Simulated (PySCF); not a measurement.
**C₃N₆O₃W: geometry relaxation**

The run: geometry relaxation of C₃N₆O₃W (mer-W(N2)3(CO)3), SMILES N#[N]->[W](<-[C-]#[O+])(<-[C-]#[O+])(<-[C-]#[O+])(<-[N]#N)<-[N]#N. Method and program: PBE0-D3(BJ)/def2-SVP geometry optimisation, gas phase (PySCF 2.14.0).

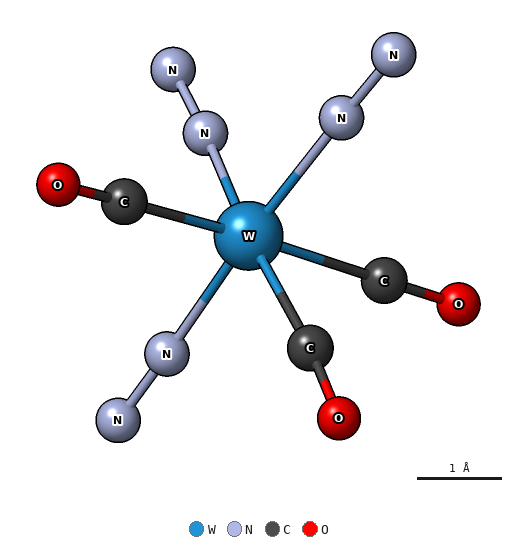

Figure 1. The starting structure (ball-and-stick view, seen at a tilt). Sticks mark near contacts.

## Input
```
{"job": {"xc": "PBE0", "basis": "def2-SVP", "d3": "d3bj", "grid": 1, "maxiter": 30, "shake": 0.03, "kind": "geom"}, "charge": 0, "multiplicity": 1}
W      0.069670    -0.076630     0.012610
N      0.002980    -0.015300     1.923270
N     -0.024810    -0.009520     3.014750
N      0.136040     0.007940    -1.940050
N      0.053950    -0.019920    -3.071860
N      1.929640     0.024240    -0.000320
N      3.079890     0.010920     0.009000
C     -1.957260     0.007200    -0.023940
O     -3.147150     0.001920     0.044210
C     -0.009080     2.010040     0.033260
O     -0.055040     3.144620     0.032910
C      0.035950    -2.014650     0.018630
O     -0.084170    -3.122970    -0.030280
```

The first line tells a small driver script what to run in PySCF; the rest is the geometry in Å.

Hardware: 1 CPU thread, shared host.

Launch command:
```bash
OMP_NUM_THREADS=1 python <driver script> task.json out
```

## The program's output
```
step   0  E = -734.45547434  max force = 0.180930
step   1  E = -734.50711991  max force = 0.065326
step   2  E = -734.51419072  max force = 0.015456
step   3  E = -734.51591119  max force = 0.010846
step   4  E = -734.51657564  max force = 0.003752
step   5  E = -734.51662616  max force = 0.001742
step   6  E = -734.51664700  max force = 0.001697
step   7  E = -734.51665842  max force = 0.000719
step   8  E = -734.51666104  max force = 0.000260
optimisation converged
```

## Trajectory as extended XYZ (Å, eV, eV/Å), 9 frames, from step=0 to step=8
```
13
Properties=species:S:1:pos:R:3:forces:R:3 step=0 energy=-19985.55143
W     0.0697   -0.0766    0.0126   -4.4117   4.0188  -1.4239
N     0.0030   -0.0153    1.9233    0.0905  -0.5423   0.1795
N    -0.0248   -0.0095    3.0147   -0.1081   0.2214   3.9515
N     0.1360    0.0079   -1.9401   -0.6244  -0.7453  -5.5248
N     0.0539   -0.0199   -3.0719    0.4588   0.3444   2.5997
N     1.9296    0.0242   -0.0003    9.3038  -0.6576   0.4834
N     3.0799    0.0109    0.0090   -3.6514   0.3661  -0.1553
C    -1.9573    0.0072   -0.0239   -5.6014  -0.8482   0.5931
O    -3.1471    0.0019    0.0442    4.6492   0.3101  -0.4560
C    -0.0091    2.0100    0.0333    0.1286   0.1477  -0.1341
O    -0.0550    3.1446    0.0329   -0.0804   0.4524   0.0578
C     0.0360   -2.0147    0.0186    0.1161   1.0347  -0.1470
O    -0.0842   -3.1230   -0.0303   -0.2696  -4.1023  -0.0238
13
Properties=species:S:1:pos:R:3:forces:R:3 step=1 energy=-19986.95677
W     0.0439   -0.0489   -0.0010   -1.8355   1.9459  -0.2788
N     0.0458   -0.0296    2.0158   -0.1138  -0.2232   0.6681
N     0.0567   -0.0296    3.1273    0.0309   0.0750   0.3712
N     0.0636    0.0193   -2.0326   -0.2498  -0.4434  -1.5925
N    -0.0175    0.0089   -3.1486    0.2319   0.1671   0.7605
N     2.0378    0.0106    0.0612    3.3592  -0.3566   0.0961
N     3.1634    0.0030    0.1003   -1.5767   0.1634  -0.0598
C    -2.0102    0.0108   -0.0622   -0.9630  -0.4960   0.3978
O    -3.1648    0.0229   -0.0302    1.1191   0.1433  -0.1902
C    -0.0358    2.0560    0.0018    0.1811  -0.5602  -0.0369
O    -0.0882    3.1930   -0.0024   -0.0729   0.3270   0.0253
C     0.0180   -2.0671    0.0117   -0.1602   0.1004  -0.2502
O    -0.0822   -3.2012   -0.0189    0.0498  -0.8426   0.0894
13
Properties=species:S:1:pos:R:3:forces:R:3 step=2 energy=-19987.14918
W     0.0253   -0.0226    0.0055   -0.7836   0.4434  -0.1318
N    -0.0873    0.0003    2.0607    0.3811  -0.1222   0.5714
N    -0.1314    0.0163    3.1748   -0.0819   0.0187  -0.3230
N     0.1013   -0.0070   -2.0641   -0.2152  -0.0874   0.0299
N     0.0883   -0.0130   -3.1750    0.1010   0.0403  -0.1687
N     2.0965    0.0295   -0.0494    0.3857  -0.1578   0.2941
N     3.2053    0.0476   -0.0732    0.3278   0.0530  -0.0805
C    -2.0001   -0.0299    0.0203    0.7495   0.0092  -0.0914
O    -3.1398   -0.0216    0.0570   -0.7948  -0.0069  -0.0172
C     0.0084    2.0455    0.0424   -0.0699  -0.1558  -0.1088
O    -0.0239    3.1864    0.0624    0.0034   0.2346   0.0342
C    -0.0156   -2.0699   -0.0093   -0.0717  -0.4884  -0.0424
O    -0.0964   -3.2137   -0.0299    0.0685   0.2193   0.0341
13
Properties=species:S:1:pos:R:3:forces:R:3 step=3 energy=-19987.19600
W    -0.0047    0.0050   -0.0043    0.0149  -0.3979  -0.0770
N     0.0516   -0.0293    2.0689   -0.1693   0.1409   0.1766
N     0.0853   -0.0360    3.1819    0.0348  -0.0423  -0.1863
N     0.0055    0.0167   -2.0885    0.0441   0.0315   0.3964
N    -0.0108    0.0275   -3.1982    0.0283  -0.0137  -0.2919
N     2.1152   -0.0179    0.0825   -0.3784   0.1385  -0.2032
N     3.2203   -0.0216    0.1228    0.5577  -0.0421   0.0684
C    -2.0141   -0.0042   -0.0523    0.4094   0.1342   0.1287
O    -3.1578    0.0124   -0.0737   -0.5164  -0.0629  -0.0322
C    -0.0564    2.0583   -0.0073    0.0314   0.1388   0.0758
O    -0.1115    3.2015   -0.0020   -0.0143   0.0330  -0.0253
C    -0.0224   -2.0591   -0.0051   -0.0738  -0.4201  -0.0277
O    -0.0696   -3.2054   -0.0025    0.0317   0.3619  -0.0021
13
Properties=species:S:1:pos:R:3:forces:R:3 step=4 energy=-19987.21408
W    -0.0013   -0.0056   -0.0006   -0.1692  -0.0389  -0.0471
N     0.0079   -0.0082    2.0728    0.0014  -0.0040  -0.0360
N     0.0184   -0.0038    3.1848    0.0038  -0.0071   0.0291
N     0.0376   -0.0002   -2.0793   -0.0232   0.0269   0.0532
N     0.0417    0.0043   -3.1913    0.0349  -0.0063   0.0055
N     2.1271   -0.0033    0.0313    0.1930   0.0237  -0.0249
N     3.2375    0.0004    0.0470   -0.1594  -0.0084   0.0057
C    -2.0194   -0.0102   -0.0248   -0.0809   0.0490   0.0227
O    -3.1691   -0.0033   -0.0348    0.1910  -0.0264  -0.0067
C    -0.0425    2.0619    0.0192    0.0174   0.0156  -0.0174
O    -0.0924    3.2054    0.0341   -0.0072  -0.0725  -0.0016
C    -0.0315   -2.0730   -0.0152   -0.0103  -0.0325   0.0236
O    -0.0833   -3.2166   -0.0211    0.0087   0.0808  -0.0062
13
Properties=species:S:1:pos:R:3:forces:R:3 step=5 energy=-19987.21545
W    -0.0044   -0.0049    0.0024   -0.0425  -0.0283  -0.0502
N    -0.0010   -0.0237    2.0762    0.0309   0.0445  -0.0048
N     0.0068   -0.0296    3.1884   -0.0025  -0.0137   0.0008
N     0.0442    0.0105   -2.0727   -0.0325  -0.0120   0.0158
N     0.0604    0.0192   -3.1848    0.0282   0.0005   0.0006
N     2.1277    0.0034    0.0194    0.0896  -0.0063   0.0167
N     3.2373    0.0085    0.0288   -0.0626   0.0006  -0.0040
C    -2.0160   -0.0080   -0.0156   -0.0132   0.0150   0.0015
O    -3.1645   -0.0060   -0.0240    0.0046  -0.0079  -0.0036
C    -0.0415    2.0599    0.0048    0.0017   0.0080   0.0506
O    -0.0909    3.2031    0.0099   -0.0043  -0.0095  -0.0161
C    -0.0377   -2.0707   -0.0041    0.0009   0.0002  -0.0043
O    -0.0899   -3.2137   -0.0066    0.0018   0.0088  -0.0029
13
Properties=species:S:1:pos:R:3:forces:R:3 step=6 energy=-19987.21602
W    -0.0081   -0.0056    0.0009    0.0387   0.0010   0.0074
N     0.0060   -0.0110    2.0751    0.0026  -0.0130   0.0113
N     0.0194   -0.0123    3.1874    0.0041   0.0005  -0.0149
N     0.0425    0.0037   -2.0725   -0.0203   0.0044   0.0136
N     0.0674    0.0090   -3.1843    0.0189  -0.0004  -0.0166
N     2.1275    0.0002    0.0198   -0.0399  -0.0070   0.0028
N     3.2362    0.0039    0.0304    0.0483   0.0016  -0.0008
C    -2.0171   -0.0067   -0.0186    0.0383  -0.0080   0.0037
O    -3.1649   -0.0068   -0.0298   -0.0873   0.0018  -0.0018
C    -0.0470    2.0574    0.0162    0.0031   0.0093  -0.0130
O    -0.0992    3.2003    0.0259   -0.0041   0.0190   0.0019
C    -0.0408   -2.0706   -0.0111   -0.0015   0.0100   0.0080
O    -0.0915   -3.2135   -0.0172   -0.0009  -0.0193  -0.0017
13
Properties=species:S:1:pos:R:3:forces:R:3 step=7 energy=-19987.21633
W    -0.0091   -0.0047    0.0012    0.0074  -0.0010   0.0036
N     0.0093   -0.0141    2.0752   -0.0056   0.0002  -0.0050
N     0.0257   -0.0181    3.1873    0.0057  -0.0014   0.0034
N     0.0429    0.0058   -2.0719   -0.0121   0.0021   0.0019
N     0.0731    0.0120   -3.1837    0.0125  -0.0008  -0.0047
N     2.1276   -0.0013    0.0204   -0.0370   0.0014  -0.0006
N     3.2365    0.0013    0.0310    0.0252  -0.0008  -0.0002
C    -2.0206   -0.0061   -0.0181    0.0060  -0.0054   0.0030
O    -3.1690   -0.0065   -0.0300    0.0001   0.0009   0.0005
C    -0.0493    2.0598    0.0132    0.0038   0.0019  -0.0022
O    -0.1031    3.2028    0.0206   -0.0024   0.0001  -0.0002
C    -0.0415   -2.0700   -0.0090   -0.0027   0.0184   0.0009
O    -0.0917   -3.2129   -0.0143   -0.0010  -0.0155  -0.0005
13
Properties=species:S:1:pos:R:3:forces:R:3 step=8 energy=-19987.21640
W    -0.0104   -0.0044    0.0015    0.0134   0.0022   0.0027
N     0.0106   -0.0152    2.0754   -0.0061   0.0020  -0.0034
N     0.0298   -0.0206    3.1875    0.0046  -0.0008   0.0023
N     0.0438    0.0066   -2.0715   -0.0049  -0.0006  -0.0082
N     0.0796    0.0129   -3.1832    0.0058  -0.0002   0.0060
N     2.1263   -0.0004    0.0196   -0.0083  -0.0010   0.0001
N     3.2354    0.0025    0.0296   -0.0037  -0.0004  -0.0006
C    -2.0218   -0.0070   -0.0169   -0.0066  -0.0010   0.0012
O    -3.1703   -0.0084   -0.0285    0.0105   0.0004   0.0013
C    -0.0497    2.0606    0.0122   -0.0034  -0.0012   0.0007
O    -0.1039    3.2035    0.0183    0.0003  -0.0030  -0.0004
C    -0.0441   -2.0696   -0.0082   -0.0003   0.0098  -0.0021
O    -0.0949   -3.2126   -0.0135   -0.0011  -0.0062   0.0002
```

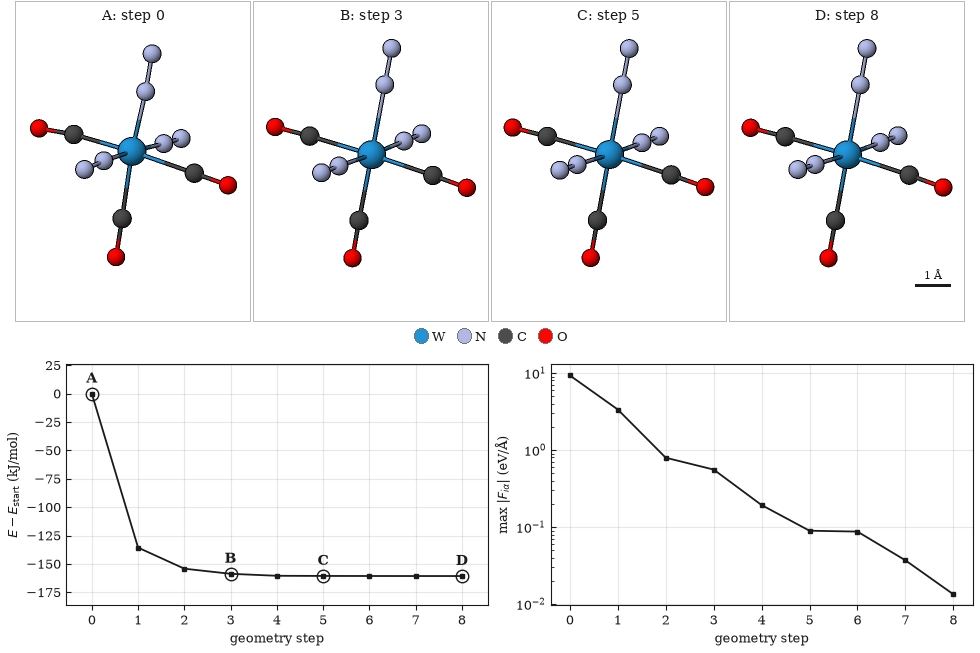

Figure 2. Frames of the relaxation (ball-and-stick view, seen at a tilt) above the curves, on which the letters mark them (steps are counted from 0).

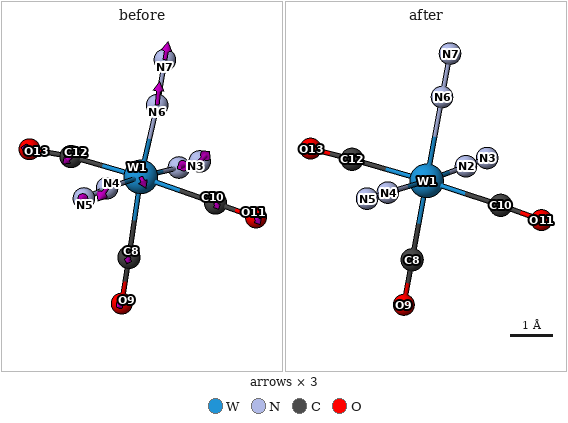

Figure 3. Before (left) and after (right) the relaxation, at one scale (ball-and-stick view, seen at a tilt). The pink arrows give the displacements, magnified 3 times. The atom that moves furthest after the best rigid fit is N6 (0.20 Å). By element the largest moves are N 0.20 Å, W 0.11 Å, C 0.10 Å, O 0.09 Å. Among the contacts that change: W1–N6 1.863 → 2.137 Å, W1–N2 1.913 → 2.074 Å, W1–C12 1.938 → 2.065 Å, W1–N4 1.956 → 2.074 Å. Among the angles that change: W1–N4–N5 172.8° → 179.6°, N6–W1–C8 174.3° → 179.9°, W1–C8–O9 175.0° → 179.9°. The energy falls by 160.6 kJ/mol in 8 geometry steps. Largest force component: 9.3 eV/Å at the start, 0.013 eV/Å at the end. (Atoms are counted from 1 in the order of the input.)

## Summary

| quantity | value |
| --- | --- |
| outcome | converged |
| total energy | −734.516661 hartree |
| dipole moment | 1.41 D |
| point group | C2v |
| wall time | 4.1 min |
| peak memory | 1 GiB |

Hardware: one thread of Intel Xeon Platinum 8488C. The machine was shared with other jobs.
